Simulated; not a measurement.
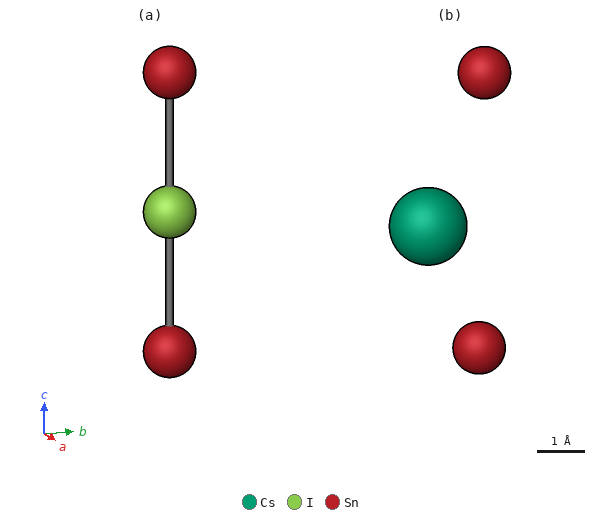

Left: perfect CsSnI$_{3}$. Right: the same region with one point defect, after relaxing the atoms in a supercell of 40 sites. Style: ball-and-stick. Shown: the atoms within 3.3 Å of one point, slightly off an axis.

Theory: DFT, PBEsol, PAW, plane waves. (plane-wave cutoff 420 eV; k-point mesh 1 × 1 × 1; mesh shifted by (0.25, 0.25, 0.25); collinear spin) Fermi-Dirac smearing of 0.01 eV. The axes drawn are those of the host's conventional cell.

> What kind of defect was made?

An iodine atom is replaced by caesium.

The charge state of the cell is 0.

> What does the relaxation do around it?

In the host the I atom has 2 Sn at 3.08 Å; the Cs atom ends with 2 Sn at 3.75 to 3.76 Å, 1 Cs at 3.78 Å, 4 I at 3.93 to 3.99 Å. Of the host's atoms, a caesium atom moves furthest from its site, by 1.23 Å. The Cs atom itself moves about 1.79 Å from where it was put, the exact value depending on how a shift of the host is counted. The cell ends without a net magnetic moment.

The PBEsol relaxation behind this (40 atoms in its input) took 28 s of wall time on one NVIDIA GB200 GPU, with 8 threads of Arm Neoverse V2. The machine was shared, and the program was a development build.
